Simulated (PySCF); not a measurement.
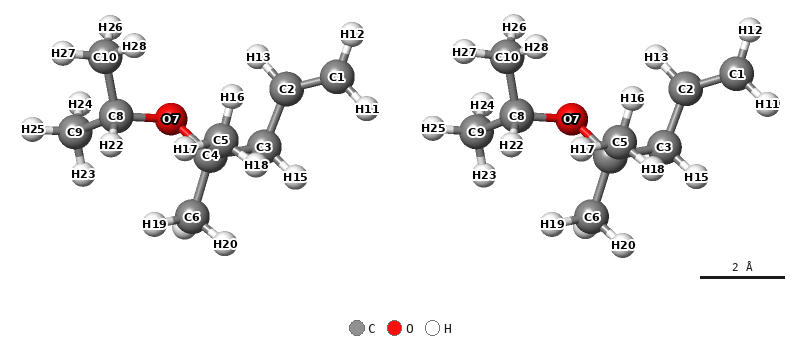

Two geometries of C₉H₁₈O, drawn at one scale. One is the start of a relaxation, the other its converged end. Style: ball-and-stick. Shown face on.

These are results of PySCF 2.14.0, density-fitted response routines, PBE0-D3(BJ)/def2-SVP geometry optimisation, gas phase, not measurements. 

Which one is relaxed?

The right one is the relaxed one. The start comes from GFN2-xTB. After 5 geometry steps the energy has fallen by 2.05 kcal/mol. The atom that moves furthest after the best rigid fit is an H atom (0.17 Å). Largest moves by element: H 0.17 Å, C 0.09 Å, O 0.03 Å. Some distances before and after: C–H 1.077 → 1.093 Å, C–C 1.319 → 1.334 Å, C–C 1.530 → 1.520 Å, C–H 1.097 → 1.105 Å.

Run time: the PBE0-D3(BJ)/def2-SVP geometry optimisation behind this (28 atoms in its input) took 7.1 min on one thread (processor not recorded).
